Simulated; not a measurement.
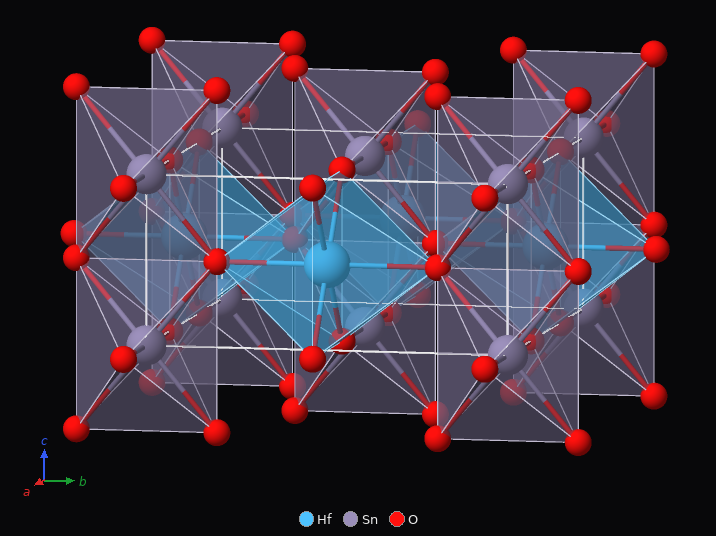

Structure drawing (polyhedral), viewed slightly off an axis. Atoms at the boundary of the conventional unit cell (the box) are drawn once for each face, edge or corner they touch. A few atoms beyond the faces are included.

HfSnO₄, space group Cmmm (No. 65), a = 6.858 Å, b = 6.910 Å, c = 3.228 Å, α = 90.00°, β = 90.00°, γ = 90.00°. The cell started as a structure type filled with these elements by a generator (whether the compound takes this form wasn't checked). Earlier steps of the study may have refined or changed the cell and positions. An electronic-structure calculation with the program was run on it.

This one geometry was computed with an electronic-structure code (DFT, plane waves, PAW) at three levels of theory: r2SCAN, PBEsol and PBE.

Q: Which level gives the highest pressure at this volume, and what does that say about its equilibrium volume?

A: Highest: PBE (0.0 GPa), which points to the largest equilibrium volume. Lowest, with the smallest volume: r2SCAN (-6.2 GPa) and PBEsol (-6.0 GPa). Levels within 0.5 GPa of each other can't be told apart.

Q: How does the band gap change with the level of theory?

A: PBEsol: a gap of 2.06 eV, direct; PBE: a gap of 2.16 eV, direct; r2SCAN: a gap of 2.78 eV, direct.

Q: Collect the results in a table.

A:
| level | cutoff (eV) | k-mesh of the run's cell | gap (eV) | pressure (GPa) |
| --- | --- | --- | --- | --- |
| r2SCAN | 500 | 6×6×8 | 2.78 | -6.2 |
| PBEsol | 420 | 6×6×8 | 2.06 | -6.0 |
| PBE | 420 | 6×6×8 | 2.16 | 0.0 |

Gaps are taken on the k-mesh, the band path or extra points of each run.

Wall time of the runs with 6 atoms in the input: PBEsol single point, 57 s; PBE single point, 57 s; r2SCAN single point, 74 s. They ran on one thread of Intel Xeon 6975P-C (Granite Rapids). Launch command: `dft run input.yaml --threads 1 --pin off --max-ram 2560MiB --backend cpu --events-out ev --progress --plain --runs-dir out`. This isn't a like-for-like benchmark. The hosts were shared, and the program was a development build.
